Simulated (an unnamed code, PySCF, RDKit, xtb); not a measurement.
# Which structure has the formula CHBeN?, part 2 of 2

Only the formula CHBeN is given. Aim: find the structure of lowest free energy at 298.15 K, then its properties.

xtb, the unnamed code and PySCF; isolated molecules. Earlier steps stand in the parts before.

### Step 9. The final energy

Each finalist gets a single point at CCSD(T)/def2-TZVPP.

c570, CCSD(T)/def2-TZVPP:

input.yaml reads:

```yaml
basis:
  gaussian:
    orbitals: def2-TZVPP
crystal:
  periodic: [false, false, false]
  atoms:
    - {symbol: C, position_ang: [0.000000, 0.000000, -1.995206]}
    - {symbol: Be, position_ang: [0.000000, 0.000000, 0.736794]}
    - {symbol: "N", position_ang: [0.000000, 0.000000, -0.799375]}
    - {symbol: H, position_ang: [0.000000, 0.000000, 2.057788]}
correlation:
  method: ccsd_t
  frozen_orbitals: {C: 1, Be: 0, H: 0, "N": 1}
```

On the command line:

```
dft run input.yaml --threads 1 --pin off --max-ram 2610MiB --events-out events.jsonl --progress --plain --runs-dir runs
```

What it wrote, shortened:

```text
Warning: RAYON_NUM_THREADS=1 ignored (pool sized by the plan → 1); use --threads N
Functional definition: HF
  name "HF"
[...]
621 factors; integrals over basis functions are off by at most 1.2e-3 eV
[...]
mean field -2927.55669195 eV, -107.5857240601 hartree, gradient 2.5e-6 eV, S^2 0.000000; 0 other end points of the search recorded, 0 dependent functions left out
2 core orbitals not correlated: weight in the atoms' cores, before any rotation towards them, 1.000 or more for the frozen orbitals, at most 0.000 for the correlated occupied ones
reference -2927.55669195 eV, -107.5857240601 hartree; 7, 7 occupied and 86, 86 virtual orbitals, 621 factors
second order -10.62520783 eV of doubles, -0.00000000 eV of singles
cycle   1  -10.66945849 eV  change   -4.4e-2 eV  update   9.2e-2
[...]
cycle   9  -11.10629906 eV  change    1.0e-5 eV  update   8.1e-6
perturbative correction -0.51360553 eV, -0.0188746550 hartree
Total energy: -2939.17659654 eV, -108.0127476774 hartree
```

Run time: 7.2 s. Hardware: 1 thread of Intel Xeon at 2.50GHz (Skylake/Cascade Lake), shared host.

### Step 10. c569a at CCSD(T)/def2-TZVPP

input.yaml reads:

```yaml
crystal:
  periodic: [false, false, false]
  atoms:
    - {symbol: C, position_ang: [0.000000, 0.000000, -0.866517]}
    - {symbol: Be, position_ang: [0.000000, 0.000000, 0.792981]}
    - {symbol: N, position_ang: [0.000000, 0.000000, -2.042455]}
    - {symbol: H, position_ang: [0.000000, 0.000000, 2.115990]}
basis:
  gaussian: {orbitals: def2-TZVPP}
correlation: {method: ccsd_t, frozen_orbitals: {C: 1, Be: 0, H: 0, "N": 1}}
```

On the command line:

```
dft run input.yaml --threads 1 --pin off --max-ram 2610MiB --events-out events.jsonl --progress --plain --runs-dir runs
```

What it wrote, shortened:

```text
Warning: RAYON_NUM_THREADS=1 ignored (pool sized by the plan → 1); use --threads N
Functional definition: HF
  name "HF"
[...]
621 factors; integrals over basis functions are off by at most 1.3e-3 eV
[...]
mean field -2927.07392377 eV, -107.5679826568 hartree, gradient 2.6e-6 eV, S^2 0.000000; 0 other end points of the search recorded, 0 dependent functions left out
2 core orbitals not correlated: weight in the atoms' cores, before any rotation towards them, 1.000 or more for the frozen orbitals, at most 0.000 for the correlated occupied ones
reference -2927.07392377 eV, -107.5679826568 hartree; 7, 7 occupied and 86, 86 virtual orbitals, 621 factors
second order -11.09905361 eV of doubles, -0.00000000 eV of singles
cycle   1  -10.91778705 eV  change    1.8e-1 eV  update   9.4e-2
[...]
cycle   9  -11.41210754 eV  change   -8.4e-6 eV  update   8.8e-6
perturbative correction -0.54201628 eV, -0.0199187307 hartree
Total energy: -2939.02804759 eV, -108.0072886041 hartree
```

Run time: 7.8 s. Hardware: 1 thread of Intel Xeon at 2.50GHz (Skylake/Cascade Lake), shared host.

### Step 11. The ranking

Energies in kcal/mol from c570; G adds the thermal terms to the CCSD(T)/def2-TZVPP energy. The columns left of the relaxed level are at the tight-binding geometries.

```csv
label,SMILES,spin,GFN2-xTB,HF/STO-3G,r2SCAN-D4/def2-SVP,BLYP-D3(BJ)/def2-SVP,HF/def2-TZVPP,MP2/def2-TZVPP,CCSD(T)/def2-TZVPP,G,share at equilibrium,T1
c570,[BeH][N+]#[C-],singlet,0.0,0.0,0.0,0.0,0.0,0.0,0.0,0.0,99.8 %,0.015
c569a,[BeH][C]#N,singlet,1.3,8.5,3.6,3.1,11.1,0.2,3.4,3.6,0.2 %,0.013
```

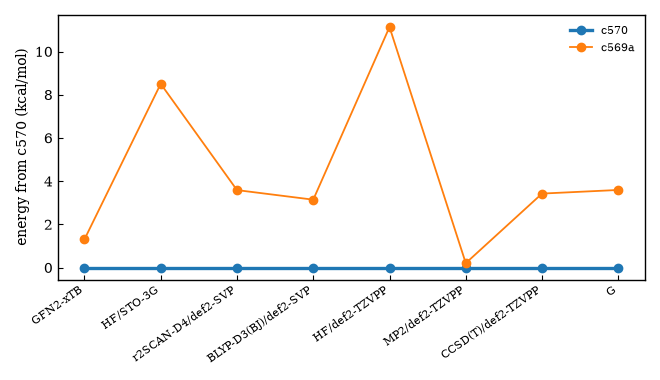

The finalists at each level, measured from c570.

Lowest found: c570, `[BeH][N+]#[C-]`, a singlet of point group C∞v. Bond lengths: C1–N3 1.196 Å, Be2–N3 1.536 Å, Be2–H4 1.321 Å. Angles: C1–N3–Be2 180.0°, N3–Be2–H4 180.0°.

```xyz
4

C     0.0000    0.0000   -1.9952
Be    0.0000    0.0000    0.7368
N     0.0000    0.0000   -0.7994
H     0.0000    0.0000    2.0578
```

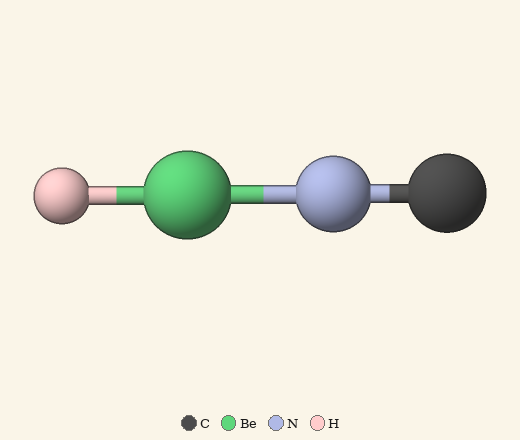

The lowest structure found, seen from a chosen angle (carbon dark grey, beryllium green, nitrogen light blue, hydrogen pink).

### Step 12. Density, orbitals and dipole (PBE0/def2-TZVPD)

input.yaml reads:

```yaml
crystal:
  periodic: [false, false, false]
  atoms:
    - {symbol: C, position_ang: [0.000000, 0.000000, -1.995206]}
    - {symbol: Be, position_ang: [0.000000, 0.000000, 0.736794]}
    - {symbol: N, position_ang: [0.000000, 0.000000, -0.799375]}
    - {symbol: H, position_ang: [0.000000, 0.000000, 2.057788]}
basis:
  gaussian:
    orbitals: def2-TZVPD
hamiltonian:
  xc: {name: PBE0}
magnetization:
  spin_polarized: false
output:
  forces: true
  orbitals: {seedname: orbitals}
```

On the command line:

```
dft run input.yaml --threads 1 --pin off --max-ram 2610MiB --events-out events.jsonl --progress --plain --runs-dir runs
```

What it wrote, shortened:

```text
Warning: RAYON_NUM_THREADS=1 ignored (pool sized by the plan → 1); use --threads N
Functional definition: PBE0
  name "PBE0"
[...]
561 factors; their error is unknown
[...]
mean field -2941.04370225 eV, -108.0813625468 hartree, gradient 3.2e-5 eV, S^2 0.000000; 0 other end points of the search recorded, 0 dependent functions left out
[...]
reference -2941.04373595 eV, -108.0813637850 hartree; 9, 9 occupied and 96, 96 virtual orbitals, 561 factors
Total energy: -2941.04373595 eV, -108.0813637850 hartree
Atom 0 at     0.000000     0.000000    -1.995206 Å, force    -0.000000     0.000000     2.243837 eV/Å
Atom 1 at     0.000000     0.000000     0.736794 Å, force    -0.000000     0.000000    -0.382364 eV/Å
Atom 2 at     0.000000     0.000000    -0.799375 Å, force     0.000000    -0.000000    -1.918846 eV/Å
Atom 3 at     0.000000     0.000000     2.057788 Å, force    -0.000000     0.000000     0.057373 eV/Å
Dipole moment:    -0.000000    -0.000000     0.444928 e Å
```

Run time: 4.5 s. Hardware: 1 thread of Intel Xeon at 2.50GHz (Skylake/Cascade Lake), shared host.

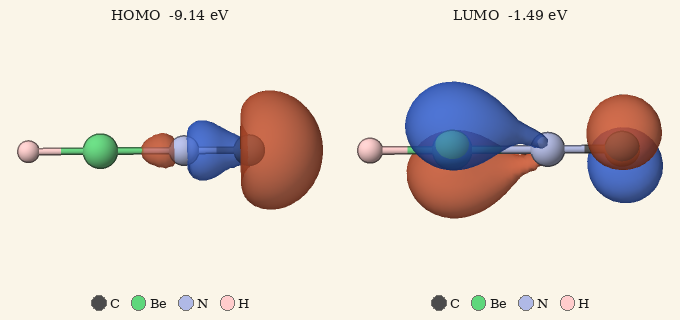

Frontier orbitals of this run, surfaces at ±0.2 Å^-3/2.

### Step 13. Frequencies after a tight-binding relaxation (GFN2-xTB)

start.xyz reads:

```xyz
4
c570
C      0.000000     0.000000    -1.995206
Be     0.000000     0.000000     0.736794
N      0.000000     0.000000    -0.799375
H      0.000000     0.000000     2.057788
```

On the command line:

```
xtb start.xyz --gfn 2 --ohess tight
```

What it wrote, shortened:

```text
[...]
         ::                     SUMMARY                     ::
         :::::::::::::::::::::::::::::::::::::::::::::::::::::
         :: total energy              -6.203566715762 Eh    ::
         :: gradient norm              0.000059253833 Eh/a0 ::
         :: HOMO-LUMO gap              4.174665908691 eV    ::
         ::.................................................::
         :: SCC energy                -6.313321837430 Eh    ::
         :: -> isotropic ES           -0.040681238421 Eh    ::
         :: -> anisotropic ES          0.007182770452 Eh    ::
         :: -> anisotropic XC          0.001870224730 Eh    ::
         :: -> dispersion             -0.001158212184 Eh    ::
         :: repulsion energy           0.109755121669 Eh    ::
         :: add. restraining           0.000000000000 Eh    ::
         :: total charge              -0.000000000000 e     ::
         :::::::::::::::::::::::::::::::::::::::::::::::::::::
[...]
          | TOTAL ENERGY               -6.203566715755 Eh   |
          | TOTAL ENTHALPY             -6.184241224456 Eh   |
          | TOTAL FREE ENERGY          -6.212080645570 Eh   |
          | GRADIENT NORM               0.000058762980 Eh/α |
[...]
```

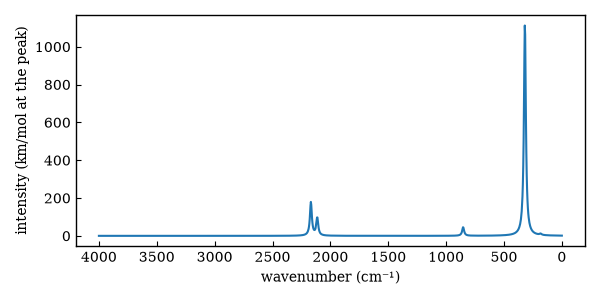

Harmonic infrared spectrum, unscaled, lines broadened by 10 cm⁻¹.

### Step 14. Electronic excitations (TD-PBE0/def2-SVPD)

An in-house driver calls PySCF's response routines at TD-PBE0/def2-SVPD; it has no typed input.

What it wrote:

```text
coarse grid: 3832 points
cycle   1  E = -107.9376831203  dE =  8.661e-02  |g| = 2.869e-01  |ddm| = 2.982e+00
cycle   2  E = -107.9056052422  dE =  3.208e-02  |g| = 4.804e-01  |ddm| = 5.913e-01
cycle   3  E = -107.9536621345  dE = -4.806e-02  |g| = 8.449e-02  |ddm| = 3.585e-01
cycle   4  E = -107.9555785753  dE = -1.916e-03  |g| = 1.594e-02  |ddm| = 1.120e-01
cycle   5  E = -107.9556553284  dE = -7.675e-05  |g| = 1.392e-03  |ddm| = 2.477e-02
cycle   6  E = -107.9556560106  dE = -6.822e-07  |g| = 1.282e-04  |ddm| = 4.336e-03
final grid: 38600 points
cycle   7  E = -107.9628074284  dE = -9.711e-06  |g| = 3.235e-03  |ddm| = 2.268e-02
cycle   8  E = -107.9628075258  dE = -9.745e-08  |g| = 3.485e-03  |ddm| = 9.014e-03
cycle   9  E = -107.9628103791  dE = -2.853e-06  |g| = 7.794e-04  |ddm| = 3.951e-03
cycle  10  E = -107.9628105243  dE = -1.452e-07  |g| = 1.881e-04  |ddm| = 8.084e-04
cycle  11  E = -107.9628105323  dE = -7.988e-09  |g| = 1.507e-05  |ddm| = 1.642e-04
cycle  12  E = -107.9628105324  dE = -5.136e-11  |g| = 1.113e-06  |ddm| = 3.618e-05
converged SCF energy = -107.9628105324

Static polarisability (au): isotropic 31.210, principal 25.909 25.909 41.812

Singlet excitations
state   eV       nm        f      main configurations
  1   6.2585    198.1   0.02002   H->L+1 0.96
  2   6.2585    198.1   0.02002   H->L 0.96
  3   7.1180    174.2   0.00000   H-2->L 0.35, H-3->L+1 0.35, H-3->L 0.12
  4   7.1364    173.7   0.08780   H-1->L 0.95
  5   7.1364    173.7   0.08780   H-1->L+1 0.95
  6   7.2585    170.8   0.00000   H-2->L+1 0.35, H-3->L 0.35, H-3->L+1 0.14
  7   7.2585    170.8   0.00000   H-3->L+1 0.35, H-2->L 0.35, H-2->L+1 0.14
  8   8.4630    146.5   0.05086   H->L+2 0.76, H-3->L 0.08, H-2->L+1 0.08

Triplet excitations (Tamm-Dancoff, eV): 4.7049 4.7049 6.0834
```

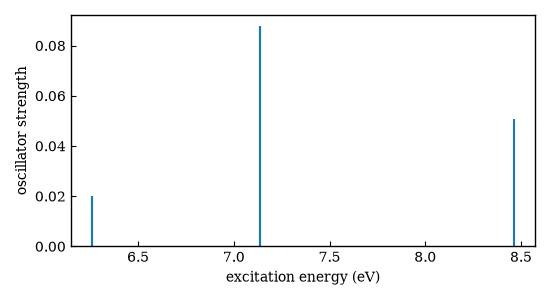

Vertical excitations as sticks.

The roots found:

```csv
excited state,energy (eV),strength
1,6.258,0.0200
2,6.258,0.0200
3,7.118,0.0000
4,7.136,0.0878
5,7.136,0.0878
6,7.258,0.0000
7,7.258,0.0000
8,8.463,0.0509
```

### Step 15. NMR shieldings (GIAO PBE0/pcSseg-1)

An in-house driver calls PySCF's response routines at GIAO PBE0/pcSseg-1; it has no typed input.

What it wrote:

```text
coarse grid: 3832 points
cycle   1  E = -108.0035963900  dE =  9.798e-02  |g| = 2.892e-01  |ddm| = 1.824e+00
cycle   2  E = -107.9725575167  dE =  3.104e-02  |g| = 4.826e-01  |ddm| = 3.603e-01
cycle   3  E = -108.0197106926  dE = -4.715e-02  |g| = 8.282e-02  |ddm| = 2.688e-01
cycle   4  E = -108.0214959691  dE = -1.785e-03  |g| = 1.587e-02  |ddm| = 6.952e-02
cycle   5  E = -108.0215669983  dE = -7.103e-05  |g| = 1.337e-03  |ddm| = 1.330e-02
cycle   6  E = -108.0215676180  dE = -6.196e-07  |g| = 1.005e-04  |ddm| = 1.895e-03
final grid: 38600 points
cycle   7  E = -108.0286069823  dE = -1.134e-05  |g| = 3.720e-03  |ddm| = 1.124e-02
cycle   8  E = -108.0286068381  dE =  1.442e-07  |g| = 4.116e-03  |ddm| = 5.068e-03
cycle   9  E = -108.0286103687  dE = -3.531e-06  |g| = 1.001e-03  |ddm| = 2.411e-03
cycle  10  E = -108.0286106047  dE = -2.360e-07  |g| = 2.004e-04  |ddm| = 7.271e-04
cycle  11  E = -108.0286106136  dE = -8.860e-09  |g| = 1.730e-05  |ddm| = 1.040e-04
cycle  12  E = -108.0286106136  dE = -6.256e-11  |g| = 1.409e-06  |ddm| = 1.564e-05
converged SCF energy = -108.0286106136

GIAO shielding tensors (ppm)
atom      isotropic    diamagn.    paramagn.     s11        s22        s33       span
  0 C      -40.330     259.134    -299.464   -197.392   -197.392    273.793    471.185
  1 Be     102.440     146.789     -44.349     75.618     75.618    156.085     80.467
  2 N       28.345     330.424    -302.079   -131.213   -131.213    347.461    478.674
  3 H       28.028      27.690       0.338     26.000     26.000     32.084      6.084
```

Isotropic shieldings, averaged over atoms that the bond graph makes equivalent (absolute, not shifts):

```
atoms  shielding (ppm)
   C1            -40.3
  Be2            102.4
   N3             28.3
   H4            28.03
```

### Step 16. The cation at the same geometry (PBE0/def2-TZVPD)

input.yaml, as its differences from that of step 12:

```diff
@@ -10,8 +10,7 @@
     orbitals: def2-TZVPD
+total_charge: 1
+magnetization:
+  spin_polarized: true
+  initial_magnetization: 1
 hamiltonian:
-  xc: {name: PBE0}
-magnetization:
-  spin_polarized: false
-output:
-  forces: true
-  orbitals: {seedname: orbitals}
+  xc: pbe0
```

On the command line:

```
dft run input.yaml --threads 1 --pin off --max-ram 2610MiB --events-out events.jsonl --progress --plain --runs-dir runs
```

What it wrote, shortened:

```text
Warning: RAYON_NUM_THREADS=1 ignored (pool sized by the plan → 1); use --threads N
Functional definition: PBE0
  name "PBE0"
[...]
561 factors; their error is unknown
[...]
mean field -2929.37829903 eV, -107.6526668855 hartree, gradient 1.8e-5 eV, S^2 0.777518; 2 other end points of the search recorded, 0 dependent functions left out
reference -2929.37832766 eV, -107.6526679377 hartree; 9, 8 occupied and 96, 97 virtual orbitals, 561 factors
Total energy: -2929.37832766 eV, -107.6526679377 hartree
```

It took 10 s on 1 thread of Intel Xeon at 2.50GHz (Skylake/Cascade Lake), shared host.

Difference from the parent: 11.67 eV.

### Step 17. The anion at the same geometry (PBE0/def2-TZVPD)

input.yaml reads:

```yaml
crystal:
  periodic: [false, false, false]
  atoms:
    - {symbol: C, position_ang: [0.000000, 0.000000, -1.995206]}
    - {symbol: Be, position_ang: [0.000000, 0.000000, 0.736794]}
    - {symbol: "N", position_ang: [0.000000, 0.000000, -0.799375]}
    - {symbol: H, position_ang: [0.000000, 0.000000, 2.057788]}
basis:
  gaussian:
    orbitals: def2-TZVPD
scf:
  lower_state_search: "off"
magnetization:
  spin_polarized: true
  initial_magnetization: 1
total_charge: -1
hamiltonian:
  xc: pbe0
```

On the command line:

```
dft run input.yaml --threads 1 --pin off --max-ram 2610MiB --events-out events.jsonl --progress --plain --runs-dir runs
```

What it wrote, shortened:

```text
Warning: RAYON_NUM_THREADS=1 ignored (pool sized by the plan → 1); use --threads N
Functional definition: PBE0
  name "PBE0"
[...]
561 factors; their error is unknown
[...]
mean field -2940.87877399 eV, -108.0753015447 hartree, gradient 9.4e-6 eV, S^2 0.757272; 0 other end points of the search recorded, 0 dependent functions left out
reference -2940.87880737 eV, -108.0753027717 hartree; 10, 9 occupied and 95, 96 virtual orbitals, 561 factors
Total energy: -2940.87880737 eV, -108.0753027717 hartree
Checks for a lower state left out: stability, starts, cluster_reference, orbital_swaps, neighbouring_geometries, increment
```

Run time: 4.8 s. Hardware: 1 thread of Intel Xeon at 2.50GHz (Skylake/Cascade Lake), shared host.

Parent less the species with the added electron: -0.16 eV. The extra electron isn't bound at this geometry, so the number measures the basis, not the molecule.

### Step 18. The triplet at the same geometry (PBE0/def2-TZVPD)

input.yaml reads:

```yaml
crystal:
  periodic: [false, false, false]
  atoms:
    - symbol: C
      position_ang: [0.000000, 0.000000, -1.995206]
    - symbol: Be
      position_ang: [0.000000, 0.000000, 0.736794]
    - symbol: "N"
      position_ang: [0.000000, 0.000000, -0.799375]
    - symbol: H
      position_ang: [0.000000, 0.000000, 2.057788]
basis:
  gaussian: {orbitals: def2-TZVPD}
magnetization: {spin_polarized: true, initial_magnetization: 2}
hamiltonian: {xc: {name: PBE0}}
```

On the command line:

```
dft run input.yaml --threads 1 --pin off --max-ram 2610MiB --events-out events.jsonl --progress --plain --runs-dir runs
```

What it wrote, shortened:

```text
Warning: RAYON_NUM_THREADS=1 ignored (pool sized by the plan → 1); use --threads N
Functional definition: PBE0
  name "PBE0"
[...]
561 factors; their error is unknown
[...]
mean field -2936.23668223 eV, -107.9047078191 hartree, gradient 6.1e-5 eV, S^2 2.029999; 0 other end points of the search recorded, 0 dependent functions left out
reference -2936.23671531 eV, -107.9047090350 hartree; 10, 8 occupied and 95, 97 virtual orbitals, 561 factors
Total energy: -2936.23671531 eV, -107.9047090350 hartree
```

Run time: 6.9 s. Hardware: 1 thread of Intel Xeon at 2.50GHz (Skylake/Cascade Lake), shared host.

It lies 4.81 eV above the singlet.

### Step 19. Stability of the closed-shell solution (PBE0/def2-SVP)

mol.xyz reads:

```xyz
4
CHBeN
C      0.000000     0.000000    -1.995206
Be     0.000000     0.000000     0.736794
N      0.000000     0.000000    -0.799375
H      0.000000     0.000000     2.057788
```

input.py reads:

```python
from pyscf import gto, dft

system = gto.M(
    atom='mol.xyz',
    verbose=3,
    basis='def2-svp',
    max_memory=1860,
)

myscf = dft.RKS(system, xc='pbe0')
myscf = myscf.density_fit(auxbasis='def2-universal-jkfit')
myscf.max_cycle = 100
myscf.grids.level = 3
myscf.kernel()
if not myscf.converged:
    myscf = myscf.newton().run(myscf.mo_coeff, myscf.mo_occ)

etot = myscf.e_tot
print('Final energy', etot)
mo_i, mo_e, stable_i, stable_e = myscf.stability(internal=True, external=True, return_status=True)
print('stable: internal', stable_i, 'external', stable_e)
```

On the command line:

```
OMP_NUM_THREADS=1 python input.py
```

What it wrote:

```text
converged SCF energy = -107.956049916563
Final energy -107.95604991656302
<class 'pyscf.df.df_jk.DFRKS'> wavefunction is stable in the internal stability analysis
<class 'pyscf.df.df_jk.DFRKS'> wavefunction is stable in the real -> complex stability analysis
<class 'pyscf.df.df_jk.DFRKS'> wavefunction is stable in the RHF/RKS -> UHF/UKS stability analysis
stable: internal True external True
```

### Step 20. Outcome

The summary covers parts 1 to 2.

| quantity | value |
| --- | --- |
| lowest structure found | [BeH][N+]#[C-], singlet, C∞v |
| next finalist | [BeH][C]#N, singlet, 3.6 kcal/mol higher in G |
| share at equilibrium, among the finalists | 99.8 % |
| funnel | 20 starts, 6 minima at GFN2-xTB, 6 screening runs, 3 relaxed, 2 ranked |
| harmonic wavenumbers, lowest and highest (BLYP-D3(BJ)/def2-SVP) | 207 and 2227 cm⁻¹ |
| rotational constants, same geometry | 0.3624 cm⁻¹ |
| dipole moment (PBE0/def2-TZVPD) | 2.14 D |
| HOMO energy (PBE0/def2-TZVPD) | -9.14 eV |
| LUMO energy (PBE0/def2-TZVPD) | -1.49 eV |
| HOMO–LUMO gap (PBE0/def2-TZVPD) | 7.66 eV |
| lowest excitation (TD-PBE0/def2-SVPD) | 6.26 eV (f = 0.020) |
| lowest triplet excitation, same level, Tamm-Dancoff | 4.70 eV |
| vertical ionisation energy | 11.67 eV |
| vertical electron affinity | -0.16 eV (unbound: the value depends on the basis) |
| vertical triplet less singlet | +4.81 eV |

`[BeH][N+]#[C-]` comes out lowest. The margin, 3.6 kcal/mol, is modest. GFN2-xTB, HF/STO-3G, r2SCAN-D4/def2-SVP, BLYP-D3(BJ)/def2-SVP, HF/def2-TZVPP and MP2/def2-TZVPP already put its bonding pattern lowest among the structures in one piece. The search is not exhaustive (a finite list of starts, one conformer a finalist), so a lower isomer can't be ruled out.
